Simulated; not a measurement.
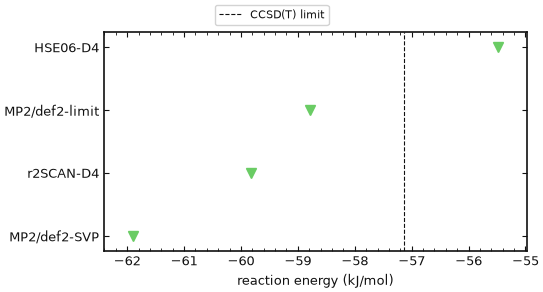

Electronic reaction energy of CH₄BrClSi (C[SiH](Cl)Br) + NH₃ (N) → SiNH₃BrCl (N[SiH](Cl)Br) + CH₄ (C) (SMILES in brackets) at several levels (functionals in def2-TZVPP unless a basis is named), isolated molecules at PBE0-D4 triple-zeta geometries, minima by their frequencies, no zero-point or thermal terms. The line is frozen-core CCSD(T) at the basis limit (MP2 extrapolated from triple and quadruple zeta, plus CCSD(T) less MP2 in a smaller set). The distance of MP2/def2-SVP to the limit includes basis error.

Which level comes closest to the line (CCSD(T) limit), and which misses most?

Closest MP2/def2-limit (−58.8 kJ/mol) and HSE06-D4 (−55.5 kJ/mol), against −57.1 kJ/mol; farthest MP2/def2-SVP (−61.9 kJ/mol).

What range do the values span, the line included?

From −61.9 kJ/mol (MP2/def2-SVP) to −55.5 kJ/mol (HSE06-D4).

Known limits of this run: no scalar relativity up to krypton; outer-core shells are correlated without core-valence functions, which makes the correlated values less sure.
